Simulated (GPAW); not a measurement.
Run report: H2O (charge +1), property calculation

- system: H2O, charge +1, multiplicity 2
- method: PBE/real-space grid, UKS, scalar-relativistic datasets (GPAW 26.7.0)

The geometry comes from this level: GFN2-xTB.

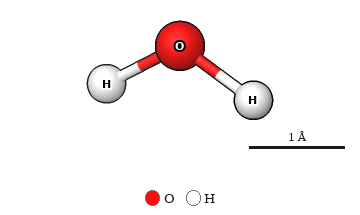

**Figure 1.** The structure (ball-and-stick view, seen at a tilt).

## Input file (run.py)
```python
from ase.io.zmatrix import parse_zmatrix
from gpaw import GPAW

# Atomic positions
system = parse_zmatrix("""
O
H 1 1.004515
H 1 1.004548 2 120.68917
""")
system.center(vacuum=4.5)
system.set_initial_magnetic_moments([1.0, 0.0, 0.0])

# GPAW settings
dft = GPAW(mode="fd",
           xc="PBE",
           charge=1,
           symmetry="off",
           h=0.18,
           maxiter=150,
           occupations={"name": "fermi-dirac", "width": 0.0, "fixmagmom": True},
           txt="-")
system.calc = dft

energy = system.get_potential_energy()
print(f"Energy                  {energy:.5f} eV")
forces = system.get_forces()
print("Forces (eV/Ang)")
for symbol, f in zip(system.symbols, forces):
    print(f'{symbol:2} {f[0]:9.4f} {f[1]:9.4f} {f[2]:9.4f}')
print("Moments:", system.get_magnetic_moments().round(3))
```

Command:
```bash
python3 run.py
```

## What the program printed
```
__  _  _
 | _ |_)|_||  |
 |__||  | ||/\| - 26.7.0

units:  Angstrom and eV
cores:  1
OpenMP: False

Versions:
  Python: 3.12.14
  ASE:    3.29.0
  Numpy:  2.5.5
  Scipy:  1.18.1
  Libxc:  7.0.0

        _gpaw.cpython-312-aarch64-linux-gnu.so

Input parameters:
  mode=FD(),
  charge=1,
  h=0.18,
  maxiter=150,
  occupations=Occupations(name='fermi-dirac', width=0.0, fixmagmom=True),
  symmetry=Symmetry(point_group=False, time_reversal=False),
  xc=XC(name='PBE')

Diagonalizing LCAO Hamiltonian
Converting LCAO to fd mode
       .-------------------------.
      /|                         |
     / |                         |
    /  |                         |
   /   |                         |
  /    |                         |
 *     |                         |
 |     |                         |
 |     |       H                 |
 |     |        O  H             |
 |     |                         |
 |     .-------------------------.
 |    /                         /
 |   /                         /
 |  /                         /
 | /                         /
 |/                         /
 *-------------------------*

Atoms  # Å, Bohr magnetons
|   | symbol |        x |        y |        z |    initial magnetic moments |
|---|--------|----------|----------|----------|-----------------------------|
| 0 |      O | 5.012702 | 4.500000 | 4.500000 | ( 0.0000,  0.0000,  1.0000) |
| 1 |      H | 6.017217 | 4.500000 | 4.500000 | ( 0.0000,  0.0000,  0.0000) |
| 2 |      H | 4.500000 | 5.363860 | 4.500000 | ( 0.0000,  0.0000,  0.0000) |

Unit cell  # Å
| periodic |         x |        y |        z |   lengths |    angles |
|----------|-----------|----------|----------|-----------|-----------|
|       no | 10.517217 | 0.000000 | 0.000000 | 10.517217 | 90.000000 |
|       no |  0.000000 | 9.863860 | 0.000000 |  9.863860 | 90.000000 |
|       no |  0.000000 | 0.000000 | 9.000000 |  9.000000 | 90.000000 |

Number of symmetries: 1
Symmetry operations  # r_c * U_cc + t_c -> r_c
|   | kind |            matrix            |
|---|------|------------------------------|
| 0 |  E   |  1, 0, 0,  0, 1, 0,  0, 0, 1 |

BZ-sampling:
  Number of BZ points: 1
  Number of IBZ points: 1

  Monkhorst-Pack size: [1, 1, 1]
  Monkhorst-Pack shift: [0, 0, 0]

K-points  # in reciprocal-cell coordinates
|   |                                coordinates |     weight |
|---|--------------------------------------------|------------|
| 0 | (  0.00000000,   0.00000000,   0.00000000) | 1.00000000 |

Uniform wave function grid shape: (np.int64(59), np.int64(55), np.int64(51))
Spin-components: 2 (collinear spins)
Bands:           6
Projectors:      11
Spin-degeneracy: 1
Datatype:        float64

  Storage: CPU
  Wave functions: 15_887_520 bytes (15_887_520 per core)

Parallelization:
  kpt:    1
  domain: 1
  band:   1

Density:
  Valence electrons: 8.0
  Components: 2
  Grid points: [60 56 52]
  Charge: 1.0  # |e|

Potential:
  Grid points: [60 56 52]

species:
  O:
    name:    Oxygen
    Z:       8.0
    valence: 6
    core:    2
    charge:  0.0  # [|e|]
    file:    O.PBE.gz
    compensation charges:
      type: gauss
      rc: 0.21  # [Å]
      lmax: 2
    cutoffs:
      filter: 1.17  # [Å]
      core: 0.83  # [Å]
    projectors
    | kind |    occ | energy [eV] | rcut [Å] |
    |------|--------|-------------|----------|
    |   2s |  2.000 |     -23.961 |    0.688 |
    |   2p |  4.000 |      -9.029 |    0.598 |
    |    s |        |       3.251 |    0.688 |
    |    p |        |      18.182 |    0.598 |
    |    d |        |       0.000 |    0.619 |

    Using partial waves for O as LCAO basis

  H:
    name:    Hydrogen
    Z:       1.0
    valence: 1
    core:    0
    charge:  0.0  # [|e|]
    file:    H.PBE.gz
    compensation charges:
      type: gauss
      rc: 0.15  # [Å]
      lmax: 2
    cutoffs:
      filter: 0.85  # [Å]
      core: 0.53  # [Å]
    projectors
    | kind |    occ | energy [eV] | rcut [Å] |
    |------|--------|-------------|----------|
    |   1s |  1.000 |      -6.494 |    0.476 |
    |    s |        |      20.717 |    0.476 |
    |    p |        |       0.000 |    0.476 |

    Using partial waves for H as LCAO basis

Reference energy: -2065.832626  # eV

eigensolver:
  PPCG
  Converge bands: occupied
  niter=2

density mixing:
  MSR1-Mixer
  Pratt-step length: 0.05
  Maximum mixing coefficient: 0.75
  Old densities: 10
  SVD Regularization: 0.005
  Good broyden scale: 1.0
  Trust region scale: 1.0
  Backstep threshold: 4.0
  History deletion threshold: 6.0
  Fourier metric: weight=20.0, sigma=0.015

occupation numbers:
  Fixed magnetic moment: 1.000
  # Zero width

FastPoissonSolver using
    Stencil: 6*3+1=19 point O(h^6) finite-difference Laplacian
    FFT axes: []
    FST axes: [np.int64(2), np.int64(1), np.int64(0)]

xc functional:
  name: PBE with 2 nearest neighbor stencil
interpolation: tri-quintic # 5. degree polynomial

Initialization done in: 1.705 s

convergence criteria:
- Maximum [total energy] change in last 3 cyles: 0.0005 eV / valence electron
- Maximum integral of absolute [dens]ity change: 0.0001 electrons / valence electron
- Maximum integral of absolute [eigenst]ate change: 4e-08 eV^2 / valence electron
maximum number of iterations: 150

SCF iterations
|iter     |     time |      energy | eigst |  dens |  magmom |
|---------|----------|-------------|-------|-------|---------|
|iter:   1| 00:00:02 |   -4.069596 | +1.26 |       |  +1.0006|
|iter:   2| 00:00:03 |   -3.654739 | +0.02 | -0.47 |  +1.0006|
|iter:   3| 00:00:04 |   -1.799351 | +0.38 | -0.50 |  +1.0002|
|iter:   4| 00:00:05 |   -1.803554 | -0.34 | -1.03 |  +1.0001|
|iter:   5| 00:00:06 |   -1.815824 | -0.98 | -1.38 |  +1.0000|
|iter:   6| 00:00:07 |   -1.816411 | -1.95 | -2.18 |  +1.0000|
|iter:   7| 00:00:08 |   -1.816610c| -2.75 | -2.58 |  +1.0000|
|iter:   8| 00:00:09 |   -1.816622c| -3.50 | -3.23 |  +1.0000|
|iter:   9| 00:00:10 |   -1.816623c| -4.42 | -3.63 |  +1.0000|
|iter:  10| 00:00:11 |   -1.816623c| -5.10 | -4.18c|  +1.0000|
|iter:  11| 00:00:12 |   -1.816623c| -6.07 | -4.68c|  +1.0000|
|iter:  12| 00:00:14 |   -1.816623c| -6.80 | -5.23c|  +1.0000|
|iter:  13| 00:00:15 |   -1.816623c| -7.51c| -5.54c|  +1.0000|

Converged in 13 steps
SCF loop duration: 12.787 s (0.984 s/step)
Energy contributions relative to reference atoms: (reference = -2065.832626)

Energy contributions:
  Kinetic:           4.563232
  Coulomb:          -4.126259
  Zero:              0.450836
  External:          0.000000
  Xc:               -2.704433
  Entropy:           0.000000
  Spinorbit:         0.000000
  ----------------------------
  Free energy:      -1.816623
  Extrapolated:     -1.816623

dipole moment: (5.250504, 4.917900, 4.500000)  # |e|*Ang

Total magnetic moment: (0.000000, 0.000000, 1.000000)

Local magnetic moments
|        x |        y |         z |
|----------|----------|-----------|
| 0.000000 | 0.000000 |  0.591085 |  # O    0
| 0.000000 | 0.000000 | -0.008385 |  # H    1
| 0.000000 | 0.000000 | -0.008387 |  # H    2

Fermi levels: -13.449, -19.099
Eigenvalues  # (at kpt = [0.000, 0.000, 0.000])
| band index |      eig [eV] | occ [0-1] |      eig [eV] | occ [0-1] |
|------------|---------------|-----------|---------------|-----------|
|          0 |       -38.203 |     1.000 |       -36.566 |     1.000 |
|          1 |       -25.719 |     1.000 |       -25.205 |     1.000 |
|          2 |       -21.799 |     1.000 |       -20.251 |     1.000 |
|          3 |       -20.957 |     1.000 |       -17.947 |     0.000 |
|          4 |        -8.951 |     0.000 |        -8.642 |     0.000 |
|          5 |        -6.628 |     0.000 |        -6.473 |     0.000 |

Gap: 8.996 eV
Transition (v -> c):
  (s=1, k=0, n=3, [0.00, 0.00, 0.00]) -> (s=0, k=0, n=4, [0.00, 0.00, 0.00])
No difference between direct/indirect transitions
vacuum-level: 0.000  # V
Energy                  -1.81662 eV

Forces  # eV/Ang
|        x |        y |        z |
|----------|----------|----------|
| -0.69520 | -1.18215 | -0.00000 |  # O    0
|  0.26163 |  0.64062 | -0.00000 |  # H    1
|  0.40911 |  0.55736 | -0.00000 |  # H    2

Force computation time: 0.026  # s
Forces (eV/Ang)
O    -0.6952   -1.1821   -0.0000
H     0.2616    0.6406   -0.0000
H     0.4091    0.5574   -0.0000
Moments: [ 0.591 -0.008 -0.008]
```

## Results in brief

| quantity | value |
| --- | --- |
| outcome | converged |
| energy relative to the program's reference atoms | −1.8166 eV |
| largest force | 1.371 eV/Å |
| hardware | 1 thread of Arm Neoverse V1, 24 GiB of memory available, shared host |
| wall time | 15 s |
| peak memory | 0.59 GiB |
